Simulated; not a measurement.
## Molecular dynamics, with input and output: InH₂BrCl₂O (part 1 of 4)

System: InH₂BrCl₂O.
Method: RKS PBE/def2-SVP.

It belongs to a series of runs on one base structure; here: dynamics from the highest image of the converged band. Figures and captions count atoms from 1; the log counts them from 0 in places.

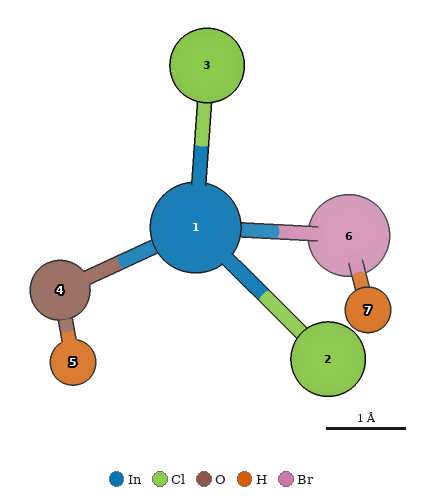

The structure as given in the input (ball-and-stick view, seen at a tilt; atoms are numbered from 1 in the order of the input). Sticks mark near contacts.

The input
```yaml
crystal:
  periodic: [false, false, false]
  atoms:
    - { symbol: In, position_ang: [0.122848, -0.33045, -0.086038] }
    - { symbol: Cl, position_ang: [-0.029218, 0.054176, 2.40679] }
    - { symbol: Cl, position_ang: [2.133396, 0.434068, -1.01615] }
    - { symbol: O, position_ang: [-1.63946, -0.260048, -1.047453] }
    - { symbol: H, position_ang: [-2.351253, -0.491028, -0.416866] }
    - { symbol: Br, position_ang: [0.563865, -2.846101, 1.060526] }
    - { symbol: H, position_ang: [0.314921, -1.623818, 2.093591] }
basis:
  gaussian: { orbitals: def2-SVP }
hamiltonian:
  xc: pbe
md:
  timestep: 0.5
  n_steps: 200
  ensemble: nve
  temperature: 300.0
  initial_velocities: maxwell_boltzmann
  seed: 3910
```

Launched with:
```bash
dft run input.yaml --threads 4 --pin off --max-ram 5120MiB --backend cpu --events-out ev --progress --plain --runs-dir out
```

Log
```
Engine: dft, aarch64-unknown-linux-gnu
Functional definition: PBE
  parameter kappa = 0.804
  parameter beta = 0.06672455060314922
  exchange = pbe_x(kappa = kappa, mu = beta*pi^2/3)
  correlation = pbe_c(beta = beta)
1310 factors; their error is unknown
mean field evaluation 1: about -102299.7406 eV, gradient 6.3e1 eV
mean field evaluation 2: about -102172.5983 eV, gradient 1.9e2 eV
mean field evaluation 4: about -102306.0316 eV, gradient 2.3e1 eV
mean field evaluation 8: about -102307.5368 eV, gradient 3.3e-1 eV
mean field evaluation 16: about -102307.4511 eV, gradient 2.0e-4 eV
mean field -102307.45114758 eV, -3759.7294831924 hartree, gradient 7.2e-5 eV, S^2 0.000000; 0 other end points of the search recorded, 0 dependent functions left out
the calculation of the forces begins
reference -102307.45119560 eV, -3759.7294849573 hartree; 50, 50 occupied and 68, 68 virtual orbitals, 1310 factors
md step     0: t =     0.00 fs  T =   300.0 K  F+E_penalty+E_count = -102307.45114758 eV  E_kin = 0.193890 eV  conserved = -102307.25725758 eV  (28 SCF iters)
these checks for a lower state are left out or cut short: starts, cluster_reference, orbital_swaps, neighbouring_geometries, increment
1310 factors; their error is unknown
mean field -102307.45096474 eV, -3759.7294764733 hartree, gradient 2.6e-5 eV, S^2 0.000000; 0 other end points of the search recorded, 0 dependent functions left out
the calculation of the forces begins
reference -102307.45101277 eV, -3759.7294782385 hartree; 50, 50 occupied and 68, 68 virtual orbitals, 1310 factors
md step     1: t =     0.50 fs  T =   299.7 K  F+E_penalty+E_count = -102307.45096474 eV  E_kin = 0.193705 eV  conserved = -102307.25725997 eV  (29 SCF iters)
[... from here on the SCF iterations and repeated set-up lines of each step are left out, up to the last step ...]
md step     2: t =     1.00 fs  T =   298.7 K  F+E_penalty+E_count = -102307.45030872 eV  E_kin = 0.193049 eV  conserved = -102307.25726011 eV  (29 SCF iters)
md step     3: t =     1.50 fs  T =   297.0 K  F+E_penalty+E_count = -102307.44919322 eV  E_kin = 0.191936 eV  conserved = -102307.25725765 eV  (29 SCF iters)
md step     4: t =     2.00 fs  T =   294.6 K  F+E_penalty+E_count = -102307.44767222 eV  E_kin = 0.190419 eV  conserved = -102307.25725330 eV  (29 SCF iters)
md step     5: t =     2.50 fs  T =   291.8 K  F+E_penalty+E_count = -102307.44582685 eV  E_kin = 0.188578 eV  conserved = -102307.25724848 eV  (29 SCF iters)
md step     6: t =     3.00 fs  T =   288.6 K  F+E_penalty+E_count = -102307.44374183 eV  E_kin = 0.186497 eV  conserved = -102307.25724467 eV  (29 SCF iters)
md step     7: t =     3.50 fs  T =   285.1 K  F+E_penalty+E_count = -102307.44148088 eV  E_kin = 0.184238 eV  conserved = -102307.25724251 eV  (29 SCF iters)
md step     8: t =     4.00 fs  T =   281.3 K  F+E_penalty+E_count = -102307.43907309 eV  E_kin = 0.181831 eV  conserved = -102307.25724256 eV  (29 SCF iters)
md step     9: t =     4.50 fs  T =   277.4 K  F+E_penalty+E_count = -102307.43651137 eV  E_kin = 0.179268 eV  conserved = -102307.25724363 eV  (29 SCF iters)
md step    10: t =     5.00 fs  T =   273.1 K  F+E_penalty+E_count = -102307.43376851 eV  E_kin = 0.176524 eV  conserved = -102307.25724427 eV  (29 SCF iters)
md step    11: t =     5.50 fs  T =   268.6 K  F+E_penalty+E_count = -102307.43082040 eV  E_kin = 0.173577 eV  conserved = -102307.25724319 eV  (29 SCF iters)
md step    12: t =     6.00 fs  T =   263.7 K  F+E_penalty+E_count = -102307.42766755 eV  E_kin = 0.170428 eV  conserved = -102307.25723962 eV  (29 SCF iters)
md step    13: t =     6.50 fs  T =   258.6 K  F+E_penalty+E_count = -102307.42434660 eV  E_kin = 0.167112 eV  conserved = -102307.25723443 eV  (29 SCF iters)
md step    14: t =     7.00 fs  T =   253.3 K  F+E_penalty+E_count = -102307.42092343 eV  E_kin = 0.163695 eV  conserved = -102307.25722881 eV  (29 SCF iters)
md step    15: t =     7.50 fs  T =   248.0 K  F+E_penalty+E_count = -102307.41747464 eV  E_kin = 0.160250 eV  conserved = -102307.25722438 eV  (29 SCF iters)
md step    16: t =     8.00 fs  T =   242.7 K  F+E_penalty+E_count = -102307.41406341 eV  E_kin = 0.156841 eV  conserved = -102307.25722226 eV  (29 SCF iters)
md step    17: t =     8.50 fs  T =   237.5 K  F+E_penalty+E_count = -102307.41072310 eV  E_kin = 0.153501 eV  conserved = -102307.25722239 eV  (29 SCF iters)
md step    18: t =     9.00 fs  T =   232.5 K  F+E_penalty+E_count = -102307.40745663 eV  E_kin = 0.150233 eV  conserved = -102307.25722367 eV  (29 SCF iters)
md step    19: t =     9.50 fs  T =   227.5 K  F+E_penalty+E_count = -102307.40425184 eV  E_kin = 0.147027 eV  conserved = -102307.25722472 eV  (30 SCF iters)
md step    20: t =    10.00 fs  T =   222.6 K  F+E_penalty+E_count = -102307.40110404 eV  E_kin = 0.143880 eV  conserved = -102307.25722437 eV  (29 SCF iters)
md step    21: t =    10.50 fs  T =   217.9 K  F+E_penalty+E_count = -102307.39803443 eV  E_kin = 0.140812 eV  conserved = -102307.25722194 eV  (29 SCF iters)
md step    22: t =    11.00 fs  T =   213.3 K  F+E_penalty+E_count = -102307.39509593 eV  E_kin = 0.137878 eV  conserved = -102307.25721791 eV  (29 SCF iters)
md step    23: t =    11.50 fs  T =   209.1 K  F+E_penalty+E_count = -102307.39236304 eV  E_kin = 0.135149 eV  conserved = -102307.25721379 eV  (29 SCF iters)
md step    24: t =    12.00 fs  T =   205.3 K  F+E_penalty+E_count = -102307.38990964 eV  E_kin = 0.132699 eV  conserved = -102307.25721089 eV  (29 SCF iters)
md step    25: t =    12.50 fs  T =   202.0 K  F+E_penalty+E_count = -102307.38778625 eV  E_kin = 0.130576 eV  conserved = -102307.25721004 eV  (29 SCF iters)
md step    26: t =    13.00 fs  T =   199.3 K  F+E_penalty+E_count = -102307.38600530 eV  E_kin = 0.128794 eV  conserved = -102307.25721150 eV  (29 SCF iters)
md step    27: t =    13.50 fs  T =   197.0 K  F+E_penalty+E_count = -102307.38453968 eV  E_kin = 0.127325 eV  conserved = -102307.25721431 eV  (29 SCF iters)
md step    28: t =    14.00 fs  T =   195.1 K  F+E_penalty+E_count = -102307.38333695 eV  E_kin = 0.126120 eV  conserved = -102307.25721712 eV  (29 SCF iters)
md step    29: t =    14.50 fs  T =   193.6 K  F+E_penalty+E_count = -102307.38234206 eV  E_kin = 0.125124 eV  conserved = -102307.25721848 eV  (29 SCF iters)
md step    30: t =    15.00 fs  T =   192.3 K  F+E_penalty+E_count = -102307.38152021 eV  E_kin = 0.124302 eV  conserved = -102307.25721785 eV  (29 SCF iters)
md step    31: t =    15.50 fs  T =   191.3 K  F+E_penalty+E_count = -102307.38086877 eV  E_kin = 0.123653 eV  conserved = -102307.25721528 eV  (29 SCF iters)
md step    32: t =    16.00 fs  T =   190.6 K  F+E_penalty+E_count = -102307.38041482 eV  E_kin = 0.123203 eV  conserved = -102307.25721214 eV  (29 SCF iters)
md step    33: t =    16.50 fs  T =   190.3 K  F+E_penalty+E_count = -102307.38019676 eV  E_kin = 0.122987 eV  conserved = -102307.25721006 eV  (29 SCF iters)
md step    34: t =    17.00 fs  T =   190.4 K  F+E_penalty+E_count = -102307.38024059 eV  E_kin = 0.123030 eV  conserved = -102307.25721023 eV  (29 SCF iters)
md step    35: t =    17.50 fs  T =   190.8 K  F+E_penalty+E_count = -102307.38054191 eV  E_kin = 0.123329 eV  conserved = -102307.25721287 eV  (29 SCF iters)
md step    36: t =    18.00 fs  T =   191.6 K  F+E_penalty+E_count = -102307.38106298 eV  E_kin = 0.123846 eV  conserved = -102307.25721743 eV  (29 SCF iters)
md step    37: t =    18.50 fs  T =   192.7 K  F+E_penalty+E_count = -102307.38174474 eV  E_kin = 0.124523 eV  conserved = -102307.25722166 eV  (29 SCF iters)
md step    38: t =    19.00 fs  T =   193.9 K  F+E_penalty+E_count = -102307.38253181 eV  E_kin = 0.125307 eV  conserved = -102307.25722462 eV  (29 SCF iters)
md step    39: t =    19.50 fs  T =   195.2 K  F+E_penalty+E_count = -102307.38339137 eV  E_kin = 0.126166 eV  conserved = -102307.25722537 eV  (29 SCF iters)
md step    40: t =    20.00 fs  T =   196.7 K  F+E_penalty+E_count = -102307.38432317 eV  E_kin = 0.127099 eV  conserved = -102307.25722456 eV  (31 SCF iters)
md step    41: t =    20.50 fs  T =   198.2 K  F+E_penalty+E_count = -102307.38535123 eV  E_kin = 0.128128 eV  conserved = -102307.25722314 eV  (29 SCF iters)
md step    42: t =    21.00 fs  T =   200.0 K  F+E_penalty+E_count = -102307.38650499 eV  E_kin = 0.129282 eV  conserved = -102307.25722266 eV  (29 SCF iters)
md step    43: t =    21.50 fs  T =   202.0 K  F+E_penalty+E_count = -102307.38779607 eV  E_kin = 0.130572 eV  conserved = -102307.25722434 eV  (29 SCF iters)
md step    44: t =    22.00 fs  T =   204.2 K  F+E_penalty+E_count = -102307.38920092 eV  E_kin = 0.131973 eV  conserved = -102307.25722799 eV  (30 SCF iters)
md step    45: t =    22.50 fs  T =   206.4 K  F+E_penalty+E_count = -102307.39065897 eV  E_kin = 0.133426 eV  conserved = -102307.25723309 eV  (29 SCF iters)
md step    46: t =    23.00 fs  T =   208.6 K  F+E_penalty+E_count = -102307.39208374 eV  E_kin = 0.134845 eV  conserved = -102307.25723825 eV  (29 SCF iters)
md step    47: t =    23.50 fs  T =   210.7 K  F+E_penalty+E_count = -102307.39338546 eV  E_kin = 0.136143 eV  conserved = -102307.25724200 eV  (30 SCF iters)
md step    48: t =    24.00 fs  T =   212.4 K  F+E_penalty+E_count = -102307.39449479 eV  E_kin = 0.137251 eV  conserved = -102307.25724345 eV  (29 SCF iters)
md step    49: t =    24.50 fs  T =   213.7 K  F+E_penalty+E_count = -102307.39537787 eV  E_kin = 0.138135 eV  conserved = -102307.25724272 eV  (29 SCF iters)
md step    50: t =    25.00 fs  T =   214.8 K  F+E_penalty+E_count = -102307.39603573 eV  E_kin = 0.138795 eV  conserved = -102307.25724091 eV  (29 SCF iters)
md step    51: t =    25.50 fs  T =   215.5 K  F+E_penalty+E_count = -102307.39648841 eV  E_kin = 0.139249 eV  conserved = -102307.25723961 eV  (29 SCF iters)
md step    52: t =    26.00 fs  T =   215.9 K  F+E_penalty+E_count = -102307.39675133 eV  E_kin = 0.139511 eV  conserved = -102307.25724012 eV  (29 SCF iters)
md step    53: t =    26.50 fs  T =   216.0 K  F+E_penalty+E_count = -102307.39681587 eV  E_kin = 0.139573 eV  conserved = -102307.25724277 eV  (29 SCF iters)
md step    54: t =    27.00 fs  T =   215.7 K  F+E_penalty+E_count = -102307.39664454 eV  E_kin = 0.139397 eV  conserved = -102307.25724706 eV  (29 SCF iters)
md step    55: t =    27.50 fs  T =   215.0 K  F+E_penalty+E_count = -102307.39618219 eV  E_kin = 0.138931 eV  conserved = -102307.25725110 eV  (29 SCF iters)
md step    56: t =    28.00 fs  T =   213.7 K  F+E_penalty+E_count = -102307.39537981 eV  E_kin = 0.138127 eV  conserved = -102307.25725307 eV  (29 SCF iters)
md step    57: t =    28.50 fs  T =   211.9 K  F+E_penalty+E_count = -102307.39421766 eV  E_kin = 0.136965 eV  conserved = -102307.25725251 eV  (29 SCF iters)
md step    58: t =    29.00 fs  T =   209.6 K  F+E_penalty+E_count = -102307.39271525 eV  E_kin = 0.135466 eV  conserved = -102307.25724967 eV  (29 SCF iters)
md step    59: t =    29.50 fs  T =   206.8 K  F+E_penalty+E_count = -102307.39092619 eV  E_kin = 0.133680 eV  conserved = -102307.25724573 eV  (29 SCF iters)
md step    60: t =    30.00 fs  T =   203.7 K  F+E_penalty+E_count = -102307.38891888 eV  E_kin = 0.131677 eV  conserved = -102307.25724226 eV  (29 SCF iters)
md step    61: t =    30.50 fs  T =   200.4 K  F+E_penalty+E_count = -102307.38675224 eV  E_kin = 0.129512 eV  conserved = -102307.25724048 eV  (29 SCF iters)
md step    62: t =    31.00 fs  T =   196.8 K  F+E_penalty+E_count = -102307.38445716 eV  E_kin = 0.127216 eV  conserved = -102307.25724088 eV  (30 SCF iters)
md step    63: t =    31.50 fs  T =   193.1 K  F+E_penalty+E_count = -102307.38203038 eV  E_kin = 0.124788 eV  conserved = -102307.25724230 eV  (29 SCF iters)
md step    64: t =    32.00 fs  T =   189.1 K  F+E_penalty+E_count = -102307.37944624 eV  E_kin = 0.122203 eV  conserved = -102307.25724370 eV  (29 SCF iters)
md step    65: t =    32.50 fs  T =   184.8 K  F+E_penalty+E_count = -102307.37667714 eV  E_kin = 0.119434 eV  conserved = -102307.25724360 eV  (29 SCF iters)
md step    66: t =    33.00 fs  T =   180.2 K  F+E_penalty+E_count = -102307.37371749 eV  E_kin = 0.116476 eV  conserved = -102307.25724111 eV  (29 SCF iters)
md step    67: t =    33.50 fs  T =   175.4 K  F+E_penalty+E_count = -102307.37059883 eV  E_kin = 0.113362 eV  conserved = -102307.25723659 eV  (29 SCF iters)
md step    68: t =    34.00 fs  T =   170.4 K  F+E_penalty+E_count = -102307.36738783 eV  E_kin = 0.110157 eV  conserved = -102307.25723076 eV  (29 SCF iters)
md step    69: t =    34.50 fs  T =   165.5 K  F+E_penalty+E_count = -102307.36417009 eV  E_kin = 0.106945 eV  conserved = -102307.25722558 eV  (29 SCF iters)
md step    70: t =    35.00 fs  T =   160.6 K  F+E_penalty+E_count = -102307.36102285 eV  E_kin = 0.103800 eV  conserved = -102307.25722252 eV  (30 SCF iters)
md step    71: t =    35.50 fs  T =   155.9 K  F+E_penalty+E_count = -102307.35799299 eV  E_kin = 0.100771 eV  conserved = -102307.25722205 eV  (29 SCF iters)
md step    72: t =    36.00 fs  T =   151.4 K  F+E_penalty+E_count = -102307.35508966 eV  E_kin = 0.097866 eV  conserved = -102307.25722350 eV  (29 SCF iters)
md step    73: t =    36.50 fs  T =   147.1 K  F+E_penalty+E_count = -102307.35229528 eV  E_kin = 0.095070 eV  conserved = -102307.25722525 eV  (29 SCF iters)
md step    74: t =    37.00 fs  T =   142.9 K  F+E_penalty+E_count = -102307.34958903 eV  E_kin = 0.092363 eV  conserved = -102307.25722572 eV  (29 SCF iters)
md step    75: t =    37.50 fs  T =   138.9 K  F+E_penalty+E_count = -102307.34697040 eV  E_kin = 0.089746 eV  conserved = -102307.25722412 eV  (29 SCF iters)
md step    76: t =    38.00 fs  T =   135.0 K  F+E_penalty+E_count = -102307.34447100 eV  E_kin = 0.087250 eV  conserved = -102307.25722072 eV  (29 SCF iters)
md step    77: t =    38.50 fs  T =   131.4 K  F+E_penalty+E_count = -102307.34214937 eV  E_kin = 0.084933 eV  conserved = -102307.25721674 eV  (29 SCF iters)
md step    78: t =    39.00 fs  T =   128.2 K  F+E_penalty+E_count = -102307.34007165 eV  E_kin = 0.082858 eV  conserved = -102307.25721369 eV  (29 SCF iters)
md step    79: t =    39.50 fs  T =   125.4 K  F+E_penalty+E_count = -102307.33828724 eV  E_kin = 0.081075 eV  conserved = -102307.25721267 eV  (29 SCF iters)
md step    80: t =    40.00 fs  T =   123.2 K  F+E_penalty+E_count = -102307.33681084 eV  E_kin = 0.079597 eV  conserved = -102307.25721416 eV  (29 SCF iters)
md step    81: t =    40.50 fs  T =   121.3 K  F+E_penalty+E_count = -102307.33561744 eV  E_kin = 0.078400 eV  conserved = -102307.25721727 eV  (29 SCF iters)
md step    82: t =    41.00 fs  T =   119.8 K  F+E_penalty+E_count = -102307.33465460 eV  E_kin = 0.077434 eV  conserved = -102307.25722064 eV  (29 SCF iters)
md step    83: t =    41.50 fs  T =   118.6 K  F+E_penalty+E_count = -102307.33386516 eV  E_kin = 0.076642 eV  conserved = -102307.25722273 eV  (29 SCF iters)
md step    84: t =    42.00 fs  T =   117.6 K  F+E_penalty+E_count = -102307.33321160 eV  E_kin = 0.075989 eV  conserved = -102307.25722254 eV  (29 SCF iters)
md step    85: t =    42.50 fs  T =   116.8 K  F+E_penalty+E_count = -102307.33269106 eV  E_kin = 0.075471 eV  conserved = -102307.25722030 eV  (29 SCF iters)
md step    86: t =    43.00 fs  T =   116.2 K  F+E_penalty+E_count = -102307.33233288 eV  E_kin = 0.075116 eV  conserved = -102307.25721731 eV  (29 SCF iters)
md step    87: t =    43.50 fs  T =   116.0 K  F+E_penalty+E_count = -102307.33217920 eV  E_kin = 0.074964 eV  conserved = -102307.25721504 eV  (29 SCF iters)
md step    88: t =    44.00 fs  T =   116.1 K  F+E_penalty+E_count = -102307.33225897 eV  E_kin = 0.075044 eV  conserved = -102307.25721543 eV  (29 SCF iters)
md step    89: t =    44.50 fs  T =   116.6 K  F+E_penalty+E_count = -102307.33256440 eV  E_kin = 0.075346 eV  conserved = -102307.25721864 eV  (29 SCF iters)
md step    90: t =    45.00 fs  T =   117.3 K  F+E_penalty+E_count = -102307.33304597 eV  E_kin = 0.075822 eV  conserved = -102307.25722383 eV  (29 SCF iters)
md step    91: t =    45.50 fs  T =   118.2 K  F+E_penalty+E_count = -102307.33362535 eV  E_kin = 0.076396 eV  conserved = -102307.25722926 eV  (29 SCF iters)
md step    92: t =    46.00 fs  T =   119.1 K  F+E_penalty+E_count = -102307.33422067 eV  E_kin = 0.076987 eV  conserved = -102307.25723350 eV  (29 SCF iters)
md step    93: t =    46.50 fs  T =   120.0 K  F+E_penalty+E_count = -102307.33477048 eV  E_kin = 0.077535 eV  conserved = -102307.25723567 eV  (29 SCF iters)
md step    94: t =    47.00 fs  T =   120.7 K  F+E_penalty+E_count = -102307.33524593 eV  E_kin = 0.078010 eV  conserved = -102307.25723609 eV  (29 SCF iters)
md step    95: t =    47.50 fs  T =   121.3 K  F+E_penalty+E_count = -102307.33564550 eV  E_kin = 0.078410 eV  conserved = -102307.25723559 eV  (29 SCF iters)
md step    96: t =    48.00 fs  T =   121.8 K  F+E_penalty+E_count = -102307.33597811 eV  E_kin = 0.078742 eV  conserved = -102307.25723615 eV  (29 SCF iters)
md step    97: t =    48.50 fs  T =   122.2 K  F+E_penalty+E_count = -102307.33623998 eV  E_kin = 0.079002 eV  conserved = -102307.25723833 eV  (29 SCF iters)
md step    98: t =    49.00 fs  T =   122.5 K  F+E_penalty+E_count = -102307.33640187 eV  E_kin = 0.079160 eV  conserved = -102307.25724206 eV  (29 SCF iters)
md step    99: t =    49.50 fs  T =   122.5 K  F+E_penalty+E_count = -102307.33640980 eV  E_kin = 0.079164 eV  conserved = -102307.25724625 eV  (29 SCF iters)
md step   100: t =    50.00 fs  T =   122.2 K  F+E_penalty+E_count = -102307.33620177 eV  E_kin = 0.078953 eV  conserved = -102307.25724920 eV  (29 SCF iters)
md step   101: t =    50.50 fs  T =   121.4 K  F+E_penalty+E_count = -102307.33573391 eV  E_kin = 0.078485 eV  conserved = -102307.25724888 eV  (29 SCF iters)
md step   102: t =    51.00 fs  T =   120.3 K  F+E_penalty+E_count = -102307.33500752 eV  E_kin = 0.077762 eV  conserved = -102307.25724527 eV  (29 SCF iters)
md step   103: t =    51.50 fs  T =   118.9 K  F+E_penalty+E_count = -102307.33407928 eV  E_kin = 0.076841 eV  conserved = -102307.25723842 eV  (29 SCF iters)
md step   104: t =    52.00 fs  T =   117.3 K  F+E_penalty+E_count = -102307.33305586 eV  E_kin = 0.075826 eV  conserved = -102307.25723002 eV  (29 SCF iters)
md step   105: t =    52.50 fs  T =   115.8 K  F+E_penalty+E_count = -102307.33206726 eV  E_kin = 0.074845 eV  conserved = -102307.25722241 eV  (29 SCF iters)
md step   106: t =    53.00 fs  T =   114.5 K  F+E_penalty+E_count = -102307.33123145 eV  E_kin = 0.074014 eV  conserved = -102307.25721753 eV  (29 SCF iters)
md step   107: t =    53.50 fs  T =   113.6 K  F+E_penalty+E_count = -102307.33062376 eV  E_kin = 0.073407 eV  conserved = -102307.25721636 eV  (29 SCF iters)
```

Time and hardware: the PBE/def2-SVP dynamics run behind this (7 atoms in its input) took 4.6 min (wall time) on 4 threads of Arm Neoverse V1, with a peak memory of 0.19 GiB. The host was shared, so the time is rough. The program was a development build.
